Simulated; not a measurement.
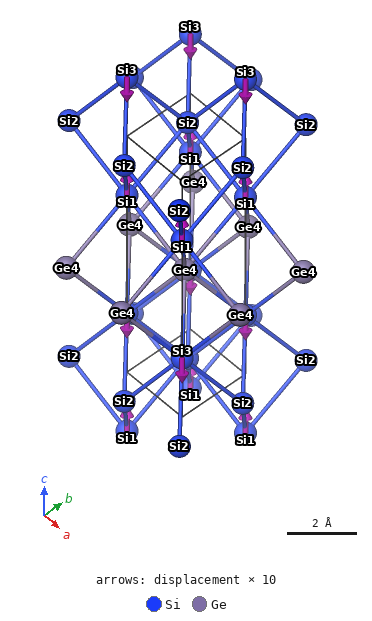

A relaxation of solid Si3Ge (a generated structure, set up in P-6m2) (coarse preliminary run). The starting structure is drawn; purple arrows show the displacements (the part carried along by the change of the cell is left out), 10 times their true length.

A ball-and-stick model of the cell of the calculation, seen from a free direction.

Computed with an electronic-structure code, DFT PBE, scalar-relativistic, plane waves, PAW. Settings: plane-wave cutoff 420 eV; k-point mesh 6 × 6 × 2; occupations gaussian; smearing width 0.1 eV; no spin polarisation; cell and atoms relaxed; force threshold 0.04 eV/Å; at most 70 steps.

Q: Atoms of which element are displaced furthest, and by how much?

A: Silicon: up to 0.084 Å, against 0.000 Å for germanium.

Q: Describe the change and its energy.

A: After 8 accepted moves (11 points after the start) the energy has fallen by 341 meV per atom. The largest force component goes from 0.7 to 0.0089 eV/Å. Pressure: −10.12 GPa at the start and −0.03 GPa at the end. The line search rejected the trial steps at points 6, 8 of the run, counted from 0. At 1 point the geometry stayed and the basis and grid were re-selected for the new cell (energy shift of less than 0.05 meV per atom at most each time). The largest moves relative to the cell, 0.084 Å, are those of Si1 and Si3. Si1 goes along +c. Ge stays in place. The drawn cell changes as follows: a = b 3.483 → 3.648 Å (+4.7 %), c 7.663 → 5.961 Å (−22.2 %); the volume changes by −14.7 %. Near-neighbour distances that change, for instance: Si1–Si3 3.832 → 2.813 Å, Si1–Si2 2.777 → 2.532 Å, Si1–Ge4 2.777 → 2.629 Å. Bond angles that change, for instance: Si1–Si2–Si3 87.2° → 67.5°, Si1–Si2–Si1 77.7° → 92.1°, Si1–Ge4–Si3 87.2° → 73.6°. The space group stays P-6m2 (No. 187). The run took 29 s on 1 thread of Arm Neoverse V1, on a shared host, peak memory 0.33 GiB.

Limits of the set-up: the k-point mesh may be coarse for a cell with partly filled bands.
